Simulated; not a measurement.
## Single-point calculation, with input and output: GaAs

- system: GaAs (P6₃mc, 4 atoms in the cell)
- method: DFT, r2SCAN, plane waves, PAW

The structure was built on a prototype by a generator. The run did not end well. The geometry comes from this level: r2SCAN (a point of a series of strains). Figures and captions count atoms from 1; the log counts them from 0 in places.

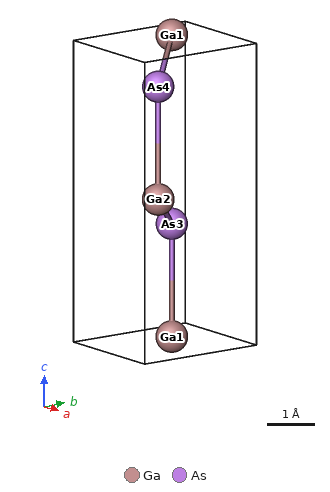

The structure as given in the input (ball-and-stick view of the cell of the calculation, seen slightly off an axis; atoms are numbered from 1 in the order of the input).

Outcome:

| quantity | value |
| --- | --- |
| outcome | stopped at the time limit |
| space group (tolerance 0.01 Å) | P6₃mc (186) |
| hardware | 2 threads of AMD EPYC (Zen 3), 1656 GiB of memory available, shared host |
| wall time | 62 s (CPU time 2 min) |
| peak memory | 1.6 GiB |

What went wrong:

The run was cut off by its time limit, so the output is incomplete.

The input:
```yaml
crystal:
  lattice:
    - [3.9943924251, 0.0, 0.0]
    - [-1.9971962126, 3.4592453128, 0.0]
    - [0.0, 0.0, 6.5845663789]
  atoms:
    - { symbol: Ga, position: [0.3333333333, 0.6666666667, 0.0005888405] }
    - { symbol: Ga, position: [0.6666666667, 0.3333333333, 0.5005888405] }
    - { symbol: As, position: [0.3333333333, 0.6666666667, 0.3744111595] }
    - { symbol: As, position: [0.6666666667, 0.3333333333, 0.8744111595] }
kpoints:
  mp_grid: { grid: [6, 6, 4] }
hamiltonian:
  xc: r2scan
scf:
  occupations: { method: fixed }
dielectric: {}
```

Launch command:
```bash
dft run input.yaml --threads 2 --pin off --max-ram 29491MiB --backend cpu --events-out ev --progress --plain --runs-dir out
```

The program's output:
```
Engine: dft, x86_64-unknown-linux-gnu
Pseudopotentials: kind: paw
Pseudopotential: Ga, paw, valence charge 13, recommended cutoff 500 eV (meta_gga), Ga.paw
Pseudopotential: As, paw, valence charge 15, recommended cutoff 500 eV (meta_gga), As.paw
Functional definition: r2SCAN
  parameter k0 = 0.174
  parameter k1 = 0.065
  parameter a1 = 4.9479
  exchange = r2scan_x(k0 = k0, k1 = k1, a1 = a1)
  correlation = r2scan_c
Crystal: 4 atoms, lattice volume = 90.983 Å³
Basis set: ecut = 500 eV, 2311 PW (Γ), exchange–correlation on 120×120×200 points (64 copies of the dense FFT grid, shifted against one another)
Bands: 34, of which v1, the nominal top of the filled ones, is band 28 counted from 1 (27 counted from 0)
Symmetry: 12 space group operations
k-points: 47 of 144 (irreducible under 2 space group operations, time reversal used)
Non-local potential: Ga, projectors of the file, l = 0: 2, l = 1: 2, l = 2: 3, l = 3: 1
Non-local potential: As, projectors of the file, l = 0: 2, l = 1: 2, l = 2: 3, l = 3: 1
PAW form: soft (Blöchl's): semilocal exchange-correlation on the pseudo side does not see the compensation charge
PAW frozen core: Ga, regenerated for the run's functional (the file was generated under x = pbe(κ = 0.804, μ = 0.2195149727645171), c = pbe(β = 0.06672455060314922))
PAW frozen core: As, regenerated for the run's functional (the file was generated under x = pbe(κ = 0.804, μ = 0.2195149727645171), c = pbe(β = 0.06672455060314922))
PAW one-centre angular grid: Ga, 590 points (default); XC on 160 Gauss nodes
PAW one-centre angular grid: As, 590 points (default); XC on 160 Gauss nodes
Initial density: superposition of atomic densities (neutral atoms: chi_scale 0, normalization atom), corrected by the library's trained network
Initial wavefunctions: pseudopotential atomic-orbital guess
Functional: x = r2scan, c = r2scan; τ floored in thin density (d = 2e-4 eV/Å³)
SCF iter   1: F=—  HF=-17311.429757 eV  |F-HF|=—  |Δ(HF+E_count)|=         —  Δρ=8.20e-3  dr2=2.27e-2  dr2_τ=8.83e-3  ethr=1.77e-3  ⟨swp⟩=4.6  Hψ=5354  notcnv=0  defer=160
preconditioner: auto → Resta (q_TF=auto, 2.516 Å⁻¹)  ε∞=3.3  [insulator: Δε(μ)=0.900 eV  Ē_g=15.436 eV  n_scr=22 (ndim 8)  ℏωp=23.4 eV  f_vac=0.085  ε∞_Penn≈3.3]
SCF iter   2: F=—  HF=-17311.448467 eV  |F-HF|=—  |Δ(HF+E_count)|=   1.87e-2  Δρ=2.17e-3  dr2=2.46e-3  dr2_τ=7.64e-5  ethr=4.05e-5  ⟨swp⟩=3.0  Hψ=3468  notcnv=0  defer=186
SCF iter   3: F=—  HF=-17311.448248 eV  |F-HF|=—  |Δ(HF+E_count)|=   2.19e-4  Δρ=1.85e-3  dr2=1.31e-3  dr2_τ=7.68e-6  ethr=4.40e-6  ⟨swp⟩=2.0  Hψ=2472  notcnv=0  defer=186
SCF iter   4: F=—  HF=-17311.448505 eV  |F-HF|=—  |Δ(HF+E_count)|=   2.57e-4  Δρ=3.23e-4  dr2=6.65e-5  dr2_τ=1.34e-6  ethr=2.34e-6  ⟨swp⟩=3.0  Hψ=2942  notcnv=0  defer=186
SCF iter   5: F=—  HF=-17311.448478 eV  |F-HF|=—  |Δ(HF+E_count)|=   2.68e-5  Δρ=9.84e-5  dr2=5.47e-6  dr2_τ=1.89e-7  ethr=1.19e-7  ⟨swp⟩=2.0  Hψ=2846  notcnv=0  defer=70
SCF iter   6: F=—  HF=-17311.448484 eV  |F-HF|=—  |Δ(HF+E_count)|=   5.58e-6  Δρ=3.48e-5  dr2=1.34e-6  dr2_τ=1.37e-8  ethr=9.76e-9  ⟨swp⟩=2.0  Hψ=2373  notcnv=0  defer=68
SCF iter   7: F=—  HF=-17311.448486 eV  |F-HF|=—  |Δ(HF+E_count)|=   1.84e-6  Δρ=9.82e-6  dr2=1.46e-7  dr2_τ=5.98e-10  ethr=2.39e-9  ⟨swp⟩=2.0  Hψ=1906  notcnv=0  defer=68
SCF iter   8: F=—  HF=-17311.448486 eV  |F-HF|=—  |Δ(HF+E_count)|=   1.29e-8  Δρ=8.61e-7  dr2=6.93e-10  dr2_τ=9.60e-12  ethr=2.61e-10  ⟨swp⟩=2.0  Hψ=2396  notcnv=0  defer=68
SCF iter   9: F=—  HF=-17311.448486 eV  |F-HF|=—  |Δ(HF+E_count)|=  4.51e-10  Δρ=4.16e-7  dr2=2.24e-10  dr2_τ=1.13e-12  ethr=1.00e-12  ⟨swp⟩=8.6  Hψ=6238  notcnv=0
SCF iter  10: F=-17311.448486 eV  HF=-17311.448486 eV  |F-HF|=3.64e-12  |Δ(HF+E_count)|=  3.64e-12  Δρ=5.10e-8  dr2=2.68e-12  dr2_τ=2.59e-14  ethr=1.00e-12  ⟨swp⟩=3.0  Hψ=3460  notcnv=0
SCF 1 converged in 10 iterations: F = -17311.448486 eV  dr2 = 2.68e-12
  greatest PAW one-centre occupation: 0.999 electrons in one spin orbital (limit 2), on the As atom at site 2 (counted from 0), in its partial waves of l = 2
```

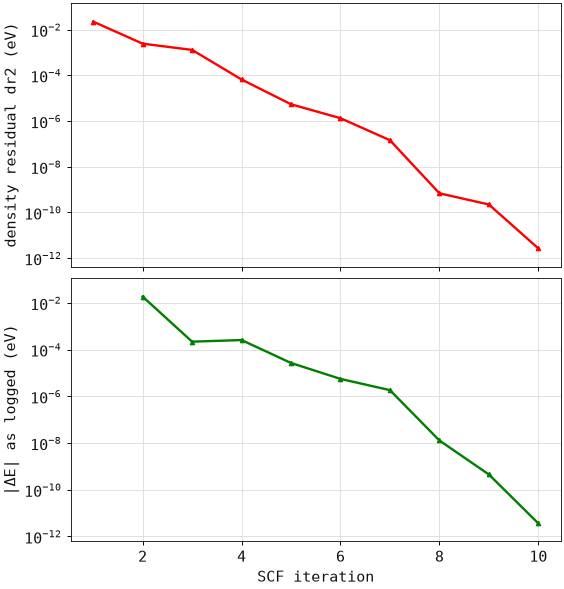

Convergence of the self-consistent field: density residual dr2 and size of the energy change against the SCF iteration. The run ended after 10 iterations.

```
DFPT response loops at Γ: preconditioner auto → Resta (q_TF=auto, 2.516 Å⁻¹)  ε∞=7.9 (no band partly filled); β = 1.00, the filter's whole step (`scf.mixing.beta` (0.50) is not read by the response loops at its default; to damp them type it under 1.00, their step now; it binds the ground state too); Broyden in place of MSR1
Step cancelled. What follows is not a result of the run: it is the report of the last solve that finished, which converged after 10 SCF iterations.
Free energy (F): -17311.448486 eV
Harris-Foulkes:  -17311.448486 eV  (|F-HF|=3.64e-12)
Internal energy: -17311.448486 eV  (E = F + TS)
E sigma→0 (E₀):  -17311.448486 eV
Fermi energy:    7.948109 eV
--- Per-component energies (eV) ---
  E_band       = -666.454281
  E_kinetic    = 436.954915
  E_local      = -7873.272483  (includes V_loc(G=0)·N_el)
  E_nonlocal   = -485.590090
  E_hartree    = 3969.923637
  E_xc         = -273.039967
  E_vxc        = -287.562176  (∫ρ·V_xc dr)
  E_paw        = -7704.334750  (= ΣΔE_a)
  E_vpaw       = -411.833901  (= ΣTr[D̂ρ^β])
  E_aug_tail   = -0.000083  (compensation charges beyond the density's cutoff)
  E_vtau       = 15.002331  (kinetic-family band-sum trace: ∫τ·v_τ [+ j·A + Jᵃ·Aᵃ] dr)
  E_ewald      = -5377.868710
  E_core_change = -4.220955  (= ΣΔE_core)
  E_smearing   = -0.000000  (= −TS)
  E_closure    = -0.000000  (closes the sum)
  Σ components = -17311.448486   (vs F -17311.448486, Δ=0.00e0)
--- Band table (eV; the first three rows and the last of 47) ---
  k-point 0: bands = ["-27.9256", "-27.9253", "-27.9212", "-27.9212", "-27.9206", "-27.9206", "-27.9099", "-27.9099", "-27.9093", "-27.9093", "-7.4687", "-7.3826", "-7.3781", "-7.3781", "-7.3640", "-7.3640", "-7.3013", "-7.3013", "-7.2890", "-7.2890", "-5.3177", "-3.5000", "1.0574", "6.6532", "6.6532", "7.7572", "7.9481", "7.9481", "8.9145", "9.0269", "11.7336", "11.7336", "12.1252", "13.7233"]
  k-point 1: bands = ["-27.9256", "-27.9254", "-27.9211", "-27.9211", "-27.9207", "-27.9207", "-27.9098", "-27.9098", "-27.9094", "-27.9094", "-7.4573", "-7.3968", "-7.3764", "-7.3764", "-7.3664", "-7.3664", "-7.2992", "-7.2992", "-7.2905", "-7.2905", "-5.1291", "-3.8990", "1.8293", "5.8620", "6.8048", "6.8048", "7.7049", "7.7049", "9.2268", "10.1172", "11.9770", "11.9770", "12.3014", "13.3231"]
  k-point 2: bands = ["-27.9255", "-27.9255", "-27.9209", "-27.9209", "-27.9209", "-27.9209", "-27.9096", "-27.9096", "-27.9096", "-27.9096", "-7.4285", "-7.4285", "-7.3718", "-7.3718", "-7.3718", "-7.3718", "-7.2946", "-7.2946", "-7.2946", "-7.2946", "-4.6027", "-4.6027", "3.6242", "3.6242", "7.2123", "7.2123", "7.2123", "7.2123", "9.7741", "9.7741", "12.5834", "12.5834", "12.5834", "12.5834"]
  k-point 46: bands = ["-27.9248", "-27.9247", "-27.9212", "-27.9209", "-27.9206", "-27.9201", "-27.9097", "-27.9095", "-27.9090", "-27.9086", "-7.4903", "-7.4721", "-7.3583", "-7.3549", "-7.3417", "-7.3393", "-7.3070", "-7.3015", "-7.2937", "-7.2875", "-3.4727", "-2.8110", "1.0401", "1.8835", "4.1433", "4.7779", "5.4531", "6.1024", "10.4415", "11.3885", "11.9853", "12.6675", "13.3800", "15.0035"]
End of that report.
Error: SIGTERM received: cancelled by the caller after 68 completed visits to k-points in the stopped stage of the field's basis
```
